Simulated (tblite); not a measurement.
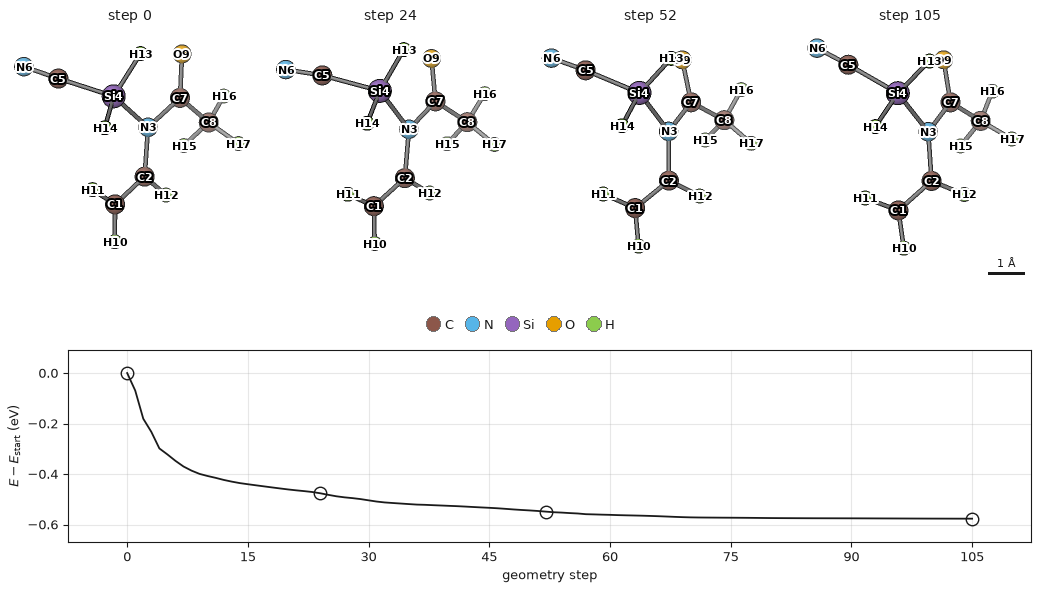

Frames of a relaxation of C5H8N2OSi, marked on the history of the run. A ball-and-stick model, seen from a free direction.

Computed with GFN2-xTB geometry optimisation, gas phase (tblite). 

**Describe the path.**

The energy falls by 0.577 eV in 105 geometry steps. H12 moves most after the best rigid fit: 0.78 Å. Largest moves by element: H 0.78 Å, N 0.67 Å, O 0.55 Å, C 0.50 Å, Si 0.15 Å. Some distances before and after: Si4–O9 2.900 → 2.398 Å, N3–C7 1.447 → 1.346 Å, Si4–C5 1.834 → 1.864 Å, C7–O9 1.257 → 1.228 Å. Bond angles that change, for instance: Si4–N3–C7 115.3° → 104.6°, C2–N3–Si4 122.2° → 130.7°, C5–Si4–H13 108.6° → 115.9°. Among other motions, groups turn about N3–Si4 by about 30°, C2–N3 by about 30°. The run took 1.4 s on 1 thread of Arm Neoverse N1, with other jobs on the host. From step 0 to 24: O9 moves most (0.32 Å), energy −0.476 eV. From step 24 to 52: H12 moves most (0.46 Å), energy −0.073 eV. From step 52 to 105: N6 moves most (0.35 Å), energy −0.028 eV.

```
step  E − E(0), eV
   0        0.0000
   1       -0.0693
   2       -0.1809
   3       -0.2329
   4       -0.2985
   5       -0.3223
   6       -0.3477
   7       -0.3701
   8       -0.3865
   9       -0.3995
  10       -0.4078
  15       -0.4403
  20       -0.4610
  25       -0.4824
  30       -0.5041
  35       -0.5189
  40       -0.5259
  45       -0.5337
  50       -0.5440
  55       -0.5545
  60       -0.5615
  65       -0.5658
  70       -0.5715
  75       -0.5729
  80       -0.5743
  85       -0.5750
  90       -0.5753
  95       -0.5759
 100       -0.5764
 105       -0.5767
```
